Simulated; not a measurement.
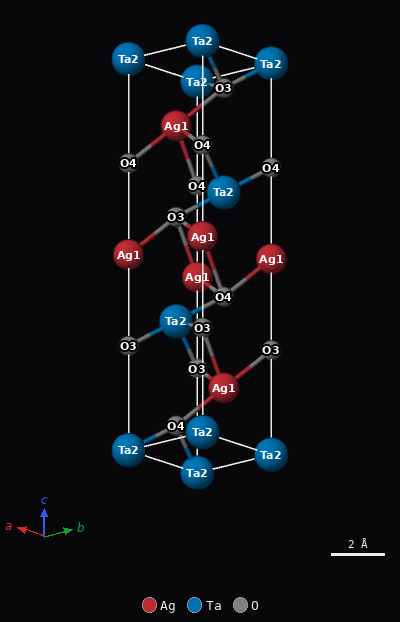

**Figure 1.** The structure (ball-and-stick view of the cell 3 times as large as that of the calculation, set on its symmetry axes, seen at an oblique angle; atoms are numbered from 1 in the order of the input). An atom can appear more than once, as a periodic image.

# Single-point calculation of TaAgO$_{2}$ (part 1 of 3)

System: TaAgO$_{2}$ (4 atoms in the cell).
Method: DFT PBE+U+J, scalar-relativistic, plane waves, PAW, U = 4 eV, J = 0.9 eV on Ta atom 2 d, spin-polarised.

The structure was built on a prototype by a generator; it need not be a known phase. It belongs to a series of runs on one base structure; here: random orbitals: harmonics, high filling. Figures and captions count atoms from 1; the log counts them from 0 in places.

Input file:
```yaml
crystal:
  lattice:
    - [1.57779101, 0.91093807, 5.72798346]
    - [-1.57779101, 0.91093807, 5.72798346]
    - [0.0, -1.82187613, 5.72798346]
  atoms:
    - { symbol: Ag, position: [0.5, 0.5, 0.5] }
    - { symbol: Ta, position: [0.0, 0.0, 0.0], spin: 2.0 }
    - { symbol: O, position: [0.2667, 0.2667, 0.2667] }
    - { symbol: O, position: [0.7333, 0.7333, 0.7333] }
basis:
  ecutwfc: 420
  ecutrho_ratio: 4
kpoints:
  mp_grid: { grid: [7, 7, 7] }
hamiltonian:
  xc: pbe
  hubbard:
    sites:
      - { site: 1, l: d, u: 4.0, j: 0.9, starting_ns: [{ spin: up, occupation_matrix: s1up }, { spin: down, occupation_matrix: s1down }] }
    occupation_matrices:
      s1up:
        matrix:
          - [0.97, 0.0, 0.0, 0.0, 0.0]
          - [0.0, 0.02, 0.0, 0.0, 0.0]
          - [0.0, 0.0, 0.02, 0.0, 0.0]
          - [0.0, 0.0, 0.0, 0.02, 0.0]
          - [0.0, 0.0, 0.0, 0.0, 0.97]
      s1down:
        matrix:
          - [0.02, 0.0, 0.0, 0.0, 0.0]
          - [0.0, 0.02, 0.0, 0.0, 0.0]
          - [0.0, 0.0, 0.02, 0.0, 0.0]
          - [0.0, 0.0, 0.0, 0.02, 0.0]
          - [0.0, 0.0, 0.0, 0.0, 0.02]
    ns_hold: { iters: 12 }
scf:
  occupations: { method: gaussian, width: 0.05 }
  lower_state_search: "off"
  max_iter: 150
output:
  forces: true
  stress: true
  eigenvalues: true
  populations: true
  hubbard: { sites: [{ site: 1, l: d }] }
  write_density: true
  write_potential: true
  elf: true
  volumetric_format: npy
magnetization:
  spin_polarized: true
```

Hardware: 2 threads of Arm Neoverse N1, 16 GiB of memory available, shared host.

Command:
```bash
dft run input.yaml --threads 2 --pin off --max-ram 3072MiB --backend cpu --events-out ev --progress --plain --runs-dir out
```

Output:
```
Warning: crystal.symmetry: narrowed to the stabiliser of the occupation matrices — unitary ops 12 → 4; lowered by the specified shell (site 1, l: d); largest admitted image defect 8.9e-16, smallest excluded 7.1e-1 — at a splitting's scale: the group the occupation matrices' own texture admits
basis.fft_grid_basis auto: the FFT boxes are laid along the combinations [[1, -1, 0], [0, 1, 0], [0, -1, 1]] of the cell's own vectors, 3.156, 6.011 and 3.156 Å long. The dense box has 24×45×24 points. Along the cell's own vectors, as sized, it would have 45×45×45, 3.52 times as many. Of the 12 symmetry operations that the crystal satisfies within crystal.symmetry.tolerance (time reversal apart; of a slab, those that keep its plane) the dense box along the cell's own vectors carries 12, and the one as laid loses 8 of those. basis.fft_grid_basis: typed keeps the cell's own vectors: state it where this run's energies or levels are differenced outside the engine with another run's, or held beside a run that keeps those vectors. Those combinations have planes normal to reciprocal vector 3, as the cell's own vectors have. Each planar average written beside output.write_density, output.write_potential has a row for each plane of the box: 24. The volumetric files lie along those combinations, not along the cell's own vectors: a cube or XSF file states them, and fields.json those of NumPy files.
Ag: projections on atomic orbitals take those of the free atom [Ar 3d10] 4s2 4p6 4d10 5s1, of charge +0.00 (hamiltonian.pseudopotentials.projection_atoms); the dataset's partial waves leave at most 1.2e-5 of an orbital's norm unspanned inside its sphere
Ta: projections on atomic orbitals take those of the free atom [Kr 4d10 4f14] 5s2 5p6 5d3 6s2, of charge +0.00 (hamiltonian.pseudopotentials.projection_atoms); the dataset's partial waves leave at most 6.0e-5 of an orbital's norm unspanned inside its sphere
O: projections on atomic orbitals take those of the free atom [He] 2s2 2p4, of charge +0.00 (hamiltonian.pseudopotentials.projection_atoms); the dataset's partial waves leave at most 1.9e-8 of an orbital's norm unspanned inside its sphere
Engine: dft, aarch64-unknown-linux-gnu
Pseudopotentials: kind: paw
Pseudopotential: Ag, paw, valence charge 19, recommended cutoff 420 eV (normal), Ag.paw
Pseudopotential: Ta, paw, valence charge 13, recommended cutoff 420 eV (normal), Ta.paw
Pseudopotential: O, paw, valence charge 6, recommended cutoff 420 eV (normal), O.paw
Functional definition: PBE
  parameter kappa = 0.804
  parameter beta = 0.06672455060314922
  exchange = pbe_x(kappa = kappa, mu = beta*pi^2/3)
  correlation = pbe_c(beta = beta)
Crystal: 4 atoms, lattice volume = 49.396 Å³
Basis set: ecut = 420 eV, 967 PW (Γ), FFT grids on a1−a2, a2, −a2+a3, exchange–correlation on 48×90×48 points (8 copies of the dense FFT grid, shifted against one another)
Bands: 28, of which v1, the nominal top of the filled ones, is band 22 counted from 1 (21 counted from 0)
Symmetry: 4 space group operations
k-points: 100 of 343
Non-local potential: Ag, projectors of the file, l = 0: 3, l = 1: 2, l = 2: 2, l = 3: 1
Non-local potential: Ta, projectors of the file, l = 0: 3, l = 1: 2, l = 2: 2, l = 3: 1
Non-local potential: O, projectors of the file, l = 0: 2, l = 1: 2, l = 2: 1
PAW form: soft (Blöchl's): semilocal exchange-correlation on the pseudo side does not see the compensation charge
PAW one-centre angular grid: Ag, 590 points (default); XC on 64 Gauss nodes
PAW one-centre angular grid: Ta, 590 points (default); XC on 64 Gauss nodes
PAW one-centre angular grid: O, 110 points (default); XC on 64 Gauss nodes
Initial density: superposition of atomic densities (chi_scale 0.1, normalization cell, long waves kept (reshape's long-wave potential 0.08 eV rms))
Starting moments: Σ|m| = 2 μB on 1 of 4 sites
Initial wavefunctions: pseudopotential atomic-orbital guess
Functional: x = pbe(κ = 0.804, μ = 0.2195149727645171), c = pbe(β = 0.06672455060314922)
iter 1 solved again at ethr=2.69e-3 eV; its pass at ethr=3.10e-3 eV (dr2=1.18e0 eV) is discarded
```

The run behind this (4 atoms in its input) took 3.4 min on 2 threads of Arm Neoverse N1. The machine was shared with other jobs. The program was a development build.
